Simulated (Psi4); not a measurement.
**MgCl2 (SMILES [Cl][Mg][Cl]) at HF/STO-3G**

Aim: the vertical singlet–triplet gap of MgCl2 at HF/STO-3G, from 2 runs. 

The results are computed with Psi4 1.11.

### 1 Starting point

MgCl2: 3 atoms, total charge 0, spin state singlet. As SMILES, `[Cl][Mg][Cl]`. The shape is that of a PBE0-D4/def2-TZVP optimisation.

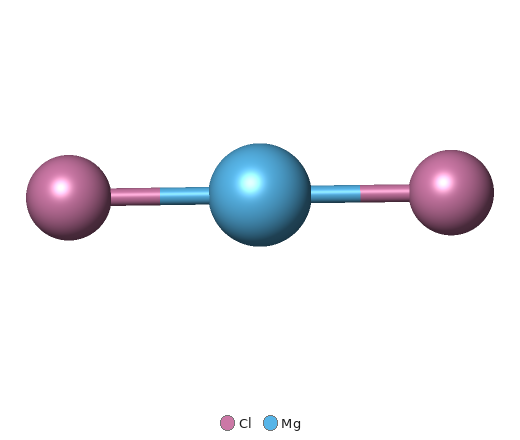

Viewed from a chosen angle; chlorine pink, magnesium blue.

### 2 Energy and gradient at HF/STO-3G

Contents of run.py:

```python
import psi4

psi4.set_memory(1600000000)
psi4.set_num_threads(1)
psi4.set_output_file('output.dat', False)

molecule = psi4.geometry("""
0 1
Cl     0.464200     2.042800     0.469200
Mg    -0.005100    -0.021200    -0.004700
Cl    -0.470100    -2.086400    -0.477600
units angstrom
symmetry c1
no_reorient
no_com
""")

psi4.set_options({
    'basis': 'STO-3G',
    'reference': 'rhf',
    'puream': True,
    'e_convergence': 1e-09,
    'd_convergence': 1e-08,
    'scf_type': 'pk',
})

e, wfn = psi4.gradient('scf', molecule=molecule, return_wfn=True)
psi4.oeprop(wfn, 'QUADRUPOLE', 'LOWDIN_CHARGES', 'WIBERG_LOWDIN_INDICES')
print('gradient / Eh bohr^-1')
print(e.np.round(6))
print(f'energy = {wfn.energy():.10f} Eh')
```

Started as:

```sh
$ python run.py
```

output.dat:

```text
[...]
  Running in c1 symmetry.
[...]
  Nuclear repulsion =  134.789972260896889
[...]
  Multiplicity = 1
[...]
  Nalpha       = 23
  Nbeta        = 23
[...]
    Number of basis functions: 27
[...]
   @RHF iter   1: -1106.42874421845431   -1.48573e+00   9.69189e-03 DIIS/ADIIS
[...]
   @RHF iter   8: -1106.50335973441611   -2.27374e-12   6.79712e-09 DIIS
[...]
    Orbital Energies [Eh]
    ---------------------
    Doubly Occupied:
       1A   -103.540926     2A   -103.540915     3A    -48.715213
       4A    -10.243432     5A    -10.243009     6A     -7.686004
       7A     -7.685515     8A     -7.682587     9A     -7.682587
      10A     -7.682488    11A     -7.682488    12A     -3.807941
      13A     -2.247532    14A     -2.246236    15A     -2.246236
      16A     -0.935968    17A     -0.929528    18A     -0.403063
      19A     -0.369142    20A     -0.353282    21A     -0.353282
      22A     -0.344416    23A     -0.344416
[...]
  @RHF Final Energy: -1106.50335973441611
   => Energetics <=
    Nuclear Repulsion Energy =            134.7899722608968887
    One-Electron Energy =               -1808.6542584090316268
    Two-Electron Energy =                 567.3609264137187438
    Total Energy =                      -1106.5033597344161080
[...]
  -Total Gradient:
     Atom            X                  Y                   Z
    ------   -----------------  -----------------  -----------------
       1        0.006551444933     0.028727758759     0.006601410183
       2       -0.000096665771     0.000026338180    -0.000022586487
       3       -0.006454779166    -0.028754096948    -0.006578823698
[...]
 Multipole Moments:
 ------------------------------------------------------------------------------------
     Multipole            Electronic (a.u.)      Nuclear  (a.u.)        Total (a.u.)
 ------------------------------------------------------------------------------------
 L = 1.  Multiply by 2.5417464519 to convert [e a0] to [Debye]
 Dipole X            :          0.2995627           -0.3051908           -0.0056281
 Dipole Y            :          1.8829813           -1.8814113            0.0015699
 Dipole Z            :          0.3751245           -0.3764334           -0.0013090
 Magnitude           :                                                    0.0059878
 L = 2.  Multiply by 1.3450342976 to convert [e a0^2] to [Debye ang]
 Quadrupole XX       :        -48.4795032           26.4987229          -21.9807803
 Quadrupole XY       :       -121.4073451          117.1156860           -4.2916592
[...]
```

Standard output:

```text
gradient / Eh bohr^-1
[[ 6.5510e-03  2.8728e-02  6.6010e-03]
 [-9.7000e-05  2.6000e-05 -2.3000e-05]
 [-6.4550e-03 -2.8754e-02 -6.5790e-03]]
energy = -1106.5033597344 Eh
```

It took 2.2 s on 1 thread of AMD EPYC 7B13 (Zen 3), shared host; peak memory 0.18 GiB.

### 3 The triplet

Contents of cl2mg.in:

```
memory 1600 mb

molecule molecule1 {
  0 3
  Cl     0.464200     2.042800     0.469200
  Mg    -0.005100    -0.021200    -0.004700
  Cl    -0.470100    -2.086400    -0.477600
  symmetry c1
}

set {
  basis STO-3G
  reference uhf
  puream true
  e_convergence 1e-09
  d_convergence 1e-08
  scf_type pk
  maxiter 100
}

result, w = gradient('hf', return_wfn=True)
oeprop(w, 'WIBERG_LOWDIN_INDICES', 'MAYER_INDICES', 'LOWDIN_CHARGES')
print_variables()
```

Started as:

```sh
$ psi4 -i cl2mg.in -o cl2mg.out -n 1
```

cl2mg.out:

```text
[...]
  Running in c1 symmetry.
[...]
  Nuclear repulsion =  134.789972260896889
[...]
  Multiplicity = 3
[...]
  Nalpha       = 24
  Nbeta        = 22
[...]
    Number of basis functions: 27
[...]
   @UHF iter   1: -1106.16795662453160   -1.22495e+00   3.14980e-03 ADIIS/DIIS
[...]
   @UHF iter  13: -1106.17520820441246   -2.88765e-10   9.22147e-09 DIIS
[...]
   @S^2 Observed:                2.002613444E+00
[...]
    Orbital Energies [Eh]
    ---------------------
    Alpha Occupied:
       1A   -103.622937     2A   -103.622926     3A    -48.540855
       4A    -10.319336     5A    -10.318926     6A     -7.768517
       7A     -7.768413     8A     -7.760004     9A     -7.759533
      10A     -7.755507    11A     -7.755405    12A     -3.669270
      13A     -2.088623    14A     -2.082717    15A     -2.082537
      16A     -0.993546    17A     -0.989032    18A     -0.458107
      19A     -0.432401    20A     -0.428150    21A     -0.427163
      22A     -0.398559    23A     -0.393585    24A     -0.020346
    Alpha Virtual:
      25A      0.453900    26A      0.456617    27A      0.779367
[...]
  @UHF Final Energy: -1106.17520820441246
   => Energetics <=
    Nuclear Repulsion Energy =            134.7899722608968887
    One-Electron Energy =               -1808.1715377538280336
    Two-Electron Energy =                 567.2063572885188023
    Total Energy =                      -1106.1752082044124563
  UHF NO Occupations:
  HONO-2 :   22  A 1.9989589
  HONO-1 :   23  A 1.0000000
  HONO-0 :   24  A 1.0000000
  LUNO+0 :   25  A 0.0010411
  LUNO+1 :   26  A 0.0002162
[...]
 Multipole Moments:
 ------------------------------------------------------------------------------------
     Multipole            Electronic (a.u.)      Nuclear  (a.u.)        Total (a.u.)
 ------------------------------------------------------------------------------------
 L = 1.  Multiply by 2.5417464519 to convert [e a0] to [Debye]
 Dipole X            :          0.0011583           -0.0010543            0.0001040
 Dipole Y            :         -0.0003435            0.0002905           -0.0000530
 Dipole Z            :          0.0000000            0.0000000            0.0000000
 Magnitude           :                                                    0.0001167
[...]
  -Total Gradient:
     Atom            X                  Y                   Z
    ------   -----------------  -----------------  -----------------
       1       -0.020221777617    -0.072648386869     0.000000000002
       2        0.000311883312    -0.000087344509    -0.000000000004
       3        0.019909894309     0.072735731393     0.000000000002
[...]
```

Run time: 2.1 s. Hardware: 1 thread of AMD EPYC 7B13 (Zen 3), shared host; peak memory 0.18 GiB.

### 4 Outcome

Level: HF/STO-3G.

| quantity | value |
| --- | --- |
| singlet: total energy | -1106.50336 Eh |
| singlet: dipole moment | 0.02 D |
| singlet: HOMO energy | -9.37 eV |
| singlet: LUMO energy | 7.17 eV |
| singlet: HOMO–LUMO gap | 16.54 eV |
| singlet: largest force on an atom | 1.553 eV/Å |
| triplet: total energy | -1106.17521 Eh |
| triplet: dipole moment | 0.00 D |
| triplet: HOMO energy (highest over α and β) | -0.55 eV |
| triplet: ⟨S²⟩ | 2.003 |
| triplet: largest force on an atom | 3.878 eV/Å |
| vertical energy of the triplet above the singlet | 8.929 eV |

What this shows: At this shape the triplet lies 8.93 eV (862 kJ/mol) above the singlet. The largest force (singlet) is 1.55 eV/Å: the shape isn't a stationary point for this species at this level. In a minimal basis such a difference can be off by several eV, whatever the method.
